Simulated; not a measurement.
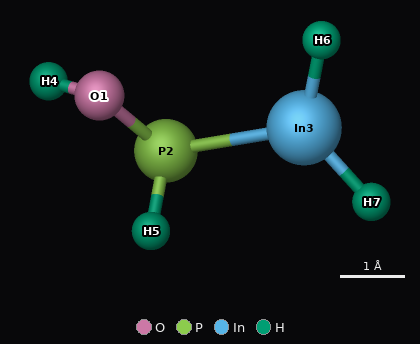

The starting structure (ball-and-stick view, seen at a tilt; atoms are numbered from 1 in the order of the input). Sticks mark near contacts. Bond lengths as drawn: H–In 1.57 Å, H–O 0.99 Å, H–P 1.39 Å, In–P 2.47 Å and O–P 1.72 Å.

Geometry relaxation, with input and output: InPH4O (charge +1)

The run: geometry relaxation of InPH4O, charge +1, multiplicity 2. Method and program: HF/STO-3G, UHF.

The geometry was optimised with HF/STO-3G. Figures and captions count atoms from 1; the log counts them from 0 in places.

## The program's output
```
The last accepted step is kept in runs//last_step.txt (removed where the run ends without a failure and the disk answers)
Functional definition: HF
  name "HF"
  exchange = exact_x
  correlation = 0
620 factors; integrals over basis functions are off by at most 1.0e-5 eV
mean field evaluation 1: about -165870.3059 eV, gradient 2.1e1 eV
mean field evaluation 2: about -165870.3532 eV, gradient 2.1e1 eV
mean field evaluation 4: about -165874.3245 eV, gradient 1.8e0 eV
mean field evaluation 8: about -165874.4587 eV, gradient 8.3e-2 eV
mean field -165874.45686692 eV, -6095.7738561144 hartree, gradient 4.2e-5 eV, S^2 0.755833; 0 other end points of the search recorded, 0 dependent functions left out
the calculation of the forces begins
reference -165874.45686692 eV, -6095.7738561144 hartree; 38, 37 occupied and 7, 8 virtual orbitals, 620 factors
relax step   1: F+E_penalty+E_count = -165874.45686692 eV  Δ(F+E_penalty+E_count) = +0.000e0 eV  max|allowed force component| = 2.077e0 eV/Å  Δτ_max = 0.0000 Å  (46 SCF iters, accepted)
these checks for a lower state are left out or cut short: starts, cluster_reference, orbital_swaps, neighbouring_geometries, increment
620 factors; integrals over basis functions are off by at most 9.6e-6 eV
mean field evaluation 16: about -165874.9590 eV, gradient 4.3e-1 eV
mean field -165875.01481158 eV, -6095.7943602023 hartree, gradient 1.6e-5 eV, S^2 0.754799; 0 other end points of the search recorded, 0 dependent functions left out
[... from here on the field's lines of each further geometry are left out, up to the last ...]
relax step   2: F+E_penalty+E_count = -165875.01481158 eV  Δ(F+E_penalty+E_count) = -5.579e-1 eV  max|allowed force component| = 1.217e0 eV/Å  Δτ_max = 0.1948 Å  (37 SCF iters, accepted)
relax step   3: F+E_penalty+E_count = -165875.16780516 eV  Δ(F+E_penalty+E_count) = -1.530e-1 eV  max|allowed force component| = 9.473e-1 eV/Å  Δτ_max = 0.1335 Å  (34 SCF iters, accepted)
relax step   4: F+E_penalty+E_count = -165875.18145349 eV  Δ(F+E_penalty+E_count) = -1.365e-2 eV  max|allowed force component| = 2.000e0 eV/Å  Δτ_max = 0.1550 Å  (34 SCF iters, accepted)
relax step   5: F+E_penalty+E_count = -165875.24833589 eV  Δ(F+E_penalty+E_count) = -6.688e-2 eV  max|allowed force component| = 1.219e0 eV/Å  Δτ_max = 0.1146 Å  (35 SCF iters, accepted)
relax step   6: F+E_penalty+E_count = -165875.27335249 eV  Δ(F+E_penalty+E_count) = -2.502e-2 eV  max|allowed force component| = 1.127e0 eV/Å  Δτ_max = 0.0930 Å  (36 SCF iters, accepted)
relax step   7: F+E_penalty+E_count = -165875.29855680 eV  Δ(F+E_penalty+E_count) = -2.520e-2 eV  max|allowed force component| = 1.067e-1 eV/Å  Δτ_max = 0.0692 Å  (30 SCF iters, accepted)
relax step   8: F+E_penalty+E_count = -165875.29802975 eV  Δ(F+E_penalty+E_count) = +5.270e-4 eV  max|allowed force component| = 1.204e-1 eV/Å  Δτ_max = 0.0470 Å  (29 SCF iters, rejected (line search))
relax step   9: F+E_penalty+E_count = -165875.29889356 eV  Δ(F+E_penalty+E_count) = -3.368e-4 eV  max|allowed force component| = 4.853e-2 eV/Å  Δτ_max = 0.0235 Å  (29 SCF iters, accepted)
relax step  10: F+E_penalty+E_count = -165875.29936966 eV  Δ(F+E_penalty+E_count) = -4.761e-4 eV  max|allowed force component| = 2.410e-2 eV/Å  Δτ_max = 0.0568 Å  (29 SCF iters, accepted)
relax step  11: F+E_penalty+E_count = -165875.29958086 eV  Δ(F+E_penalty+E_count) = -2.112e-4 eV  max|allowed force component| = 1.742e-2 eV/Å  Δτ_max = 0.0152 Å  (30 SCF iters, accepted)
relax step  12: F+E_penalty+E_count = -165875.29960313 eV  Δ(F+E_penalty+E_count) = -2.227e-5 eV  max|allowed force component| = 2.141e-2 eV/Å  Δτ_max = 0.0101 Å  (31 SCF iters, accepted)
relax step  13: F+E_penalty+E_count = -165875.29964100 eV  Δ(F+E_penalty+E_count) = -3.787e-5 eV  max|allowed force component| = 1.162e-2 eV/Å  Δτ_max = 0.0093 Å  (30 SCF iters, accepted)
the calculation of the forces begins
reference -165875.29965111 eV, -6095.8048278618 hartree; 38, 37 occupied and 7, 8 virtual orbitals, 620 factors
relax step  14: F+E_penalty+E_count = -165875.29965111 eV  Δ(F+E_penalty+E_count) = -1.011e-5 eV  max|allowed force component| = 6.513e-3 eV/Å  Δτ_max = 0.0014 Å  (33 SCF iters, accepted)
620 factors; integrals over basis functions are off by at most 1.0e-5 eV
mean field evaluation 128: about -165875.2997 eV, gradient 4.0e-5 eV
```

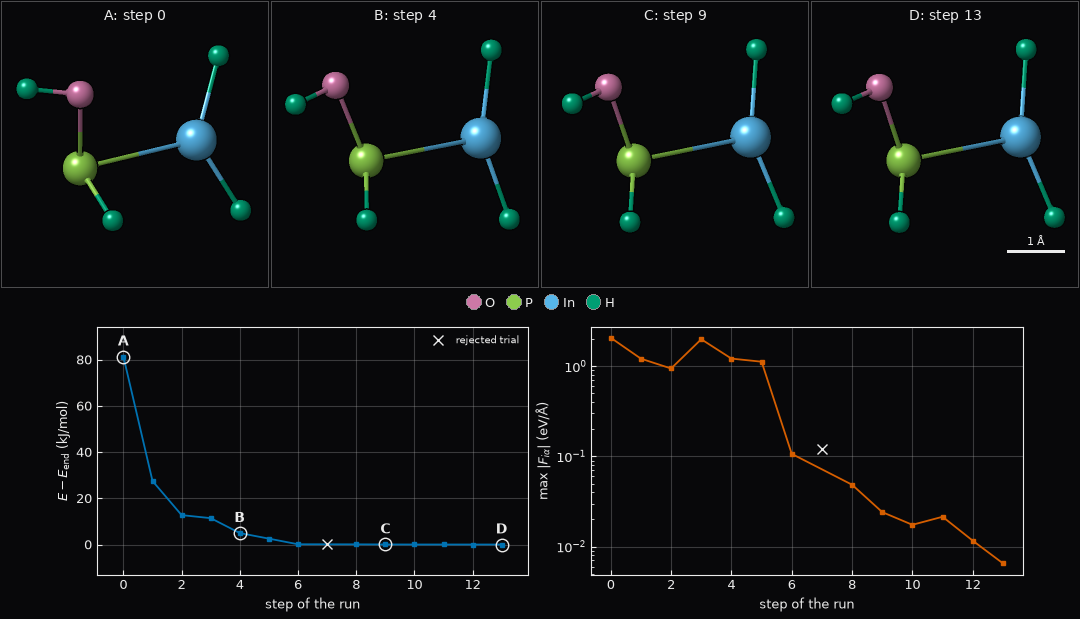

Frames of the relaxation (ball-and-stick view, seen at a tilt) above the curves, on which the letters mark them (the first geometry is step 0 here and step 1 in the log).

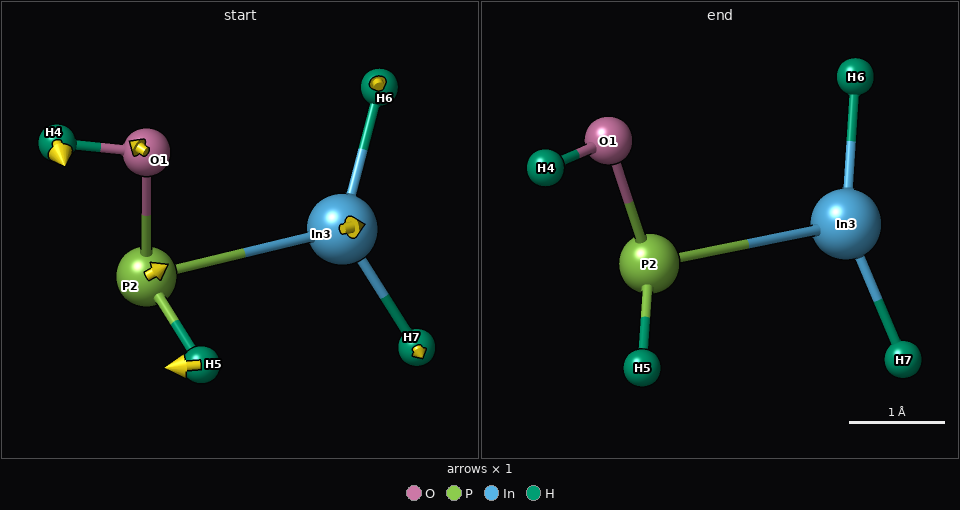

Before (left) and after (right) the relaxation, at one scale (ball-and-stick view, seen at a tilt). The yellow arrows give the displacements, at true length. H5 moves most after the best rigid fit: 0.42 Å. By element the largest moves are H 0.42 Å, In 0.32 Å, P 0.28 Å, O 0.25 Å. Among the contacts that change: P2–In3 2.466 → 2.600 Å, O1–P2 1.716 → 1.658 Å. Among the angles that change: In3–P2–H5 95.8° → 121.7°, H6–In3–H7 124.6° → 147.5°, O1–P2–In3 100.2° → 114.3°. The energy falls by 81.3 kJ/mol in 13 geometry steps. Largest force component: 2.1 eV/Å at the start, 0.0065 eV/Å at the end. The line search rejected the trial step at point 7 (counted from 0) and went back. (Atoms are counted from 1 in the order of the input.)

```
mean field -165875.29965111 eV, -6095.8048278618 hartree, gradient 2.1e-5 eV, S^2 0.756817; 1 other end points of the search recorded, 0 dependent functions left out
the calculation of the forces begins
reference -165875.29965111 eV, -6095.8048278618 hartree; 38, 37 occupied and 7, 8 virtual orbitals, 620 factors
Total energy: -165875.29965111 eV, -6095.8048278618 hartree
Atom 0 at    -1.889421     0.289929     0.057493 Å, force    -0.000186    -0.006513    -0.005558 eV/Å
Atom 1 at    -0.504108    -0.256118    -0.670852 Å, force    -0.004956    -0.000024     0.002345 eV/Å
Atom 2 at     1.690042     0.497898     0.503348 Å, force     0.001005     0.001093     0.001227 eV/Å
Atom 3 at    -2.671486    -0.182478    -0.323567 Å, force     0.004866     0.003624     0.002578 eV/Å
Atom 4 at    -0.753709    -1.588657    -0.964291 Å, force    -0.000507     0.002475     0.000398 eV/Å
Atom 5 at     1.359916     1.813268     1.298779 Å, force     0.000980    -0.002336    -0.001716 eV/Å
Atom 6 at     2.768667    -0.573842     0.099090 Å, force    -0.001201     0.001681     0.000727 eV/Å
Dipole moment:    -0.525314    -0.462691    -0.495671 e Å
```

## Trajectory as extended XYZ (Å, eV, eV/Å), 14 frames, from step=1 to step=14
```
7
Properties=species:S:1:pos:R:3:forces:R:3 step=1 energy=-165874.45687
O    -1.8068    0.0968    0.1724    0.6886  -0.0832  -1.5696
P    -0.5602   -0.2785   -0.9451   -0.9665  -0.3850   1.8187
In    1.4167    0.3926    0.3672    2.0766   1.1357   0.5367
H    -2.6213    0.2123   -0.3784   -0.5208   0.0965   0.2864
H    -0.4792   -1.6301   -0.6398   -0.3248  -0.3144  -0.7370
H     1.3188    1.6349    1.3224   -0.6743   0.0407  -0.0109
H     2.7320   -0.4280    0.1013   -0.2788  -0.4902  -0.3242
7
Properties=species:S:1:pos:R:3:forces:R:3 step=2 energy=-165875.01481
O    -1.8521    0.1008    0.1607    0.7779  -0.0238  -0.7278
P    -0.5246   -0.3016   -0.8277   -0.9506  -0.5230   1.2169
In    1.5808    0.4965    0.3831    0.6535   0.1977   0.3667
H    -2.6562    0.2162   -0.4061   -0.0830  -0.0909  -0.0803
H    -0.5563   -1.7003   -0.7174   -0.1255   0.4036  -0.4451
H     1.2528    1.6881    1.3543   -0.1562   0.0457  -0.1521
H     2.7556   -0.4997    0.0530   -0.1161  -0.0093  -0.1783
7
Properties=species:S:1:pos:R:3:forces:R:3 step=3 energy=-165875.16781
O    -1.9129    0.1605    0.1383    0.2630  -0.0195  -0.8583
P    -0.5100   -0.3081   -0.6952   -0.9473  -0.7206   0.6703
In    1.6940    0.5234    0.4394   -0.0371  -0.1419   0.1209
H    -2.7016    0.1206   -0.4826    0.6891  -0.1556   0.3646
H    -0.6588   -1.7149   -0.7673    0.0502   0.8671  -0.1588
H     1.2787    1.7213    1.3725    0.0497   0.0399  -0.0923
H     2.8106   -0.5028   -0.0051   -0.0676   0.1305  -0.0464
7
Properties=species:S:1:pos:R:3:forces:R:3 step=4 energy=-165875.18145
O    -1.9095    0.2817    0.0941   -1.0475  -1.0986  -2.0000
P    -0.4979   -0.3120   -0.6395   -0.8171  -0.3018   0.5198
In    1.7225    0.5171    0.4795   -0.1238  -0.1641  -0.0200
H    -2.7059   -0.0339   -0.4931    1.8663   0.7217   1.5009
H    -0.7412   -1.6925   -0.7968    0.0891   0.7204   0.0186
H     1.3085    1.7347    1.3891    0.0715  -0.0002  -0.0514
H     2.8235   -0.4951   -0.0333   -0.0386   0.1227   0.0321
7
Properties=species:S:1:pos:R:3:forces:R:3 step=5 energy=-165875.24834
O    -1.9271    0.3518    0.0061   -0.4188  -1.1730  -1.1123
P    -0.4968   -0.2920   -0.6251   -0.7782   0.0626   0.3078
In    1.7251    0.5038    0.4833   -0.0816  -0.0686   0.0477
H    -2.7019   -0.1374   -0.4441    1.2193   0.8136   0.7709
H    -0.7630   -1.6519   -0.7894    0.0396   0.2777   0.0119
H     1.3311    1.7188    1.4025    0.0546   0.0214  -0.0282
H     2.8327   -0.4931   -0.0333   -0.0348   0.0663   0.0021
7
Properties=species:S:1:pos:R:3:forces:R:3 step=6 energy=-165875.27335
O    -1.8619    0.3299   -0.0120   -1.0034   0.1059   0.1676
P    -0.5071   -0.3016   -0.6668    1.1265  -0.0922  -0.2382
In    1.6731    0.5095    0.5181   -0.0122  -0.0825  -0.1491
H    -2.6434   -0.1584   -0.3749   -0.1024   0.1910   0.1794
H    -0.7837   -1.6455   -0.8503   -0.0167  -0.0939  -0.0065
H     1.3743    1.7737    1.3941   -0.0795   0.0157   0.0168
H     2.7485   -0.5075   -0.0082    0.0878  -0.0440   0.0300
7
Properties=species:S:1:pos:R:3:forces:R:3 step=7 energy=-165875.29856
O    -1.8849    0.3332    0.0054    0.1067   0.0197   0.0139
P    -0.4999   -0.2779   -0.6714   -0.0209   0.0123   0.0372
In    1.6922    0.4927    0.4984   -0.0083   0.0067  -0.0136
H    -2.6666   -0.1609   -0.3436   -0.0801  -0.0330  -0.0310
H    -0.7684   -1.6228   -0.8765   -0.0006  -0.0092  -0.0157
H     1.3294    1.7618    1.3515    0.0049   0.0084   0.0055
H     2.7981   -0.5261    0.0363   -0.0017  -0.0049   0.0038
7
Properties=species:S:1:pos:R:3:forces:R:3 step=8 energy=-165875.29803 accepted=F
O    -1.8879    0.3135    0.0335   -0.0407  -0.0435   0.0126
P    -0.5044   -0.2834   -0.6553    0.1205   0.0805  -0.0286
In    1.6910    0.4959    0.4995   -0.0112  -0.0115  -0.0017
H    -2.6776   -0.1486   -0.3447    0.0213  -0.0155  -0.0072
H    -0.7525   -1.6210   -0.9207   -0.0878  -0.0189   0.0245
H     1.3415    1.7835    1.3303    0.0024   0.0066  -0.0002
H     2.7898   -0.5400    0.0574   -0.0045   0.0024   0.0007
7
Properties=species:S:1:pos:R:3:forces:R:3 step=9 energy=-165875.29889
O    -1.8848    0.3214    0.0185    0.0485   0.0210   0.0162
P    -0.4991   -0.2859   -0.6591   -0.0410   0.0142   0.0001
In    1.6936    0.4978    0.4989    0.0022  -0.0176   0.0103
H    -2.6690   -0.1554   -0.3505   -0.0341  -0.0194  -0.0162
H    -0.7765   -1.6238   -0.8986    0.0282  -0.0014   0.0013
H     1.3392    1.7738    1.3459   -0.0040   0.0032  -0.0097
H     2.7966   -0.5279    0.0448    0.0003   0.0000  -0.0020
7
Properties=species:S:1:pos:R:3:forces:R:3 step=10 energy=-165875.29937
O    -1.8887    0.3081    0.0371    0.0113  -0.0106   0.0115
P    -0.5025   -0.2618   -0.6703    0.0084   0.0241  -0.0006
In    1.6907    0.4950    0.5035   -0.0003   0.0101  -0.0048
H    -2.6686   -0.1845   -0.3213   -0.0155   0.0058  -0.0095
H    -0.7611   -1.5956   -0.9455   -0.0031  -0.0233  -0.0004
H     1.3518    1.8002    1.3116    0.0004  -0.0001   0.0027
H     2.7783   -0.5614    0.0848   -0.0013  -0.0060   0.0011
7
Properties=species:S:1:pos:R:3:forces:R:3 step=11 energy=-165875.29958
O    -1.8885    0.2985    0.0488   -0.0045  -0.0174  -0.0017
P    -0.5030   -0.2603   -0.6692    0.0023   0.0120  -0.0061
In    1.6905    0.4976    0.5022   -0.0004   0.0005   0.0066
H    -2.6706   -0.1808   -0.3234    0.0062   0.0068  -0.0002
H    -0.7557   -1.5936   -0.9556   -0.0082  -0.0029   0.0050
H     1.3547    1.8068    1.3057    0.0039  -0.0016  -0.0036
H     2.7725   -0.5682    0.0915    0.0007   0.0026  -0.0001
7
Properties=species:S:1:pos:R:3:forces:R:3 step=12 energy=-165875.29960
O    -1.8900    0.2913    0.0558   -0.0167  -0.0170  -0.0111
P    -0.5040   -0.2602   -0.6672   -0.0012  -0.0009  -0.0017
In    1.6900    0.4967    0.5051    0.0062   0.0079  -0.0068
H    -2.6729   -0.1779   -0.3282    0.0214   0.0100   0.0091
H    -0.7551   -1.5927   -0.9605   -0.0033   0.0089   0.0051
H     1.3598    1.8116    1.3017   -0.0016  -0.0081   0.0000
H     2.7722   -0.5688    0.0934   -0.0049  -0.0006   0.0052
7
Properties=species:S:1:pos:R:3:forces:R:3 step=13 energy=-165875.29964
O    -1.8897    0.2890    0.0585   -0.0035  -0.0104  -0.0109
P    -0.5046   -0.2558   -0.6715   -0.0044  -0.0011   0.0053
In    1.6900    0.4983    0.5025    0.0018  -0.0004   0.0057
H    -2.6721   -0.1820   -0.3239    0.0116   0.0063   0.0060
H    -0.7532   -1.5887   -0.9646   -0.0012   0.0058   0.0005
H     1.3607    1.8135    1.2988   -0.0002  -0.0035  -0.0051
H     2.7689   -0.5741    0.1002   -0.0043   0.0033  -0.0014
7
Properties=species:S:1:pos:R:3:forces:R:3 step=14 energy=-165875.29965
O    -1.8894    0.2899    0.0575   -0.0002  -0.0065  -0.0056
P    -0.5041   -0.2561   -0.6709   -0.0050   0.0000   0.0023
In    1.6900    0.4979    0.5033    0.0010   0.0011   0.0012
H    -2.6715   -0.1825   -0.3236    0.0049   0.0036   0.0026
H    -0.7537   -1.5887   -0.9643   -0.0005   0.0025   0.0004
H     1.3599    1.8133    1.2988    0.0010  -0.0023  -0.0017
H     2.7687   -0.5738    0.0991   -0.0012   0.0017   0.0007
```

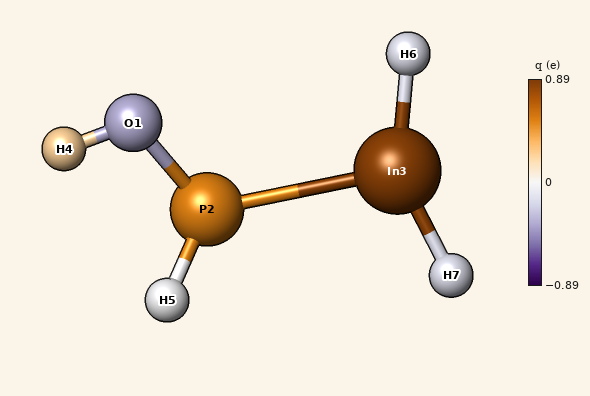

Mulliken charges, as the colour of each atom (ball-and-stick view, seen on its broad side; atoms are numbered from 1 in the order of the input; Mulliken charges depend strongly on the basis). By element: O −0.35, P +0.53, In +0.85 and H −0.13 to +0.24 e.

This output came from the following input.

## Input
```yaml
crystal:
  periodic: [false, false, false]
  atoms:
    - {symbol: O, position_ang: [-1.806831, 0.096796, 0.172385]}
    - {symbol: P, position_ang: [-0.560220, -0.278517, -0.945118]}
    - {symbol: In, position_ang: [1.416694, 0.392650, 0.367209]}
    - {symbol: H, position_ang: [-2.621292, 0.212321, -0.378370]}
    - {symbol: H, position_ang: [-0.479234, -1.630111, -0.639772]}
    - {symbol: H, position_ang: [1.318828, 1.634894, 1.322414]}
    - {symbol: H, position_ang: [2.731956, -0.428033, 0.101252]}
basis:
  gaussian:
    orbitals: STO-3G
relax: {}
total_charge: 1
magnetization:
  spin_polarized: true
  initial_magnetization: 1
hamiltonian:
  xc: hf
```

Launched with:
```bash
dft run input.yaml --threads 1 --pin off --max-ram 3480MiB --events-out events.jsonl --progress --plain --runs-dir runs
```

## Key numbers

```tsv
quantity	value
outcome	converged
total energy	−6095.804828 hartree
basis functions	45
largest force	0.009 eV/Å
⟨S²⟩	0.757
SCF solution under orbital rotations	stable
hardware	1 thread of Arm Neoverse V2, 24 GiB of memory available, shared host
wall time	21 s
peak memory	0.14 GiB
```
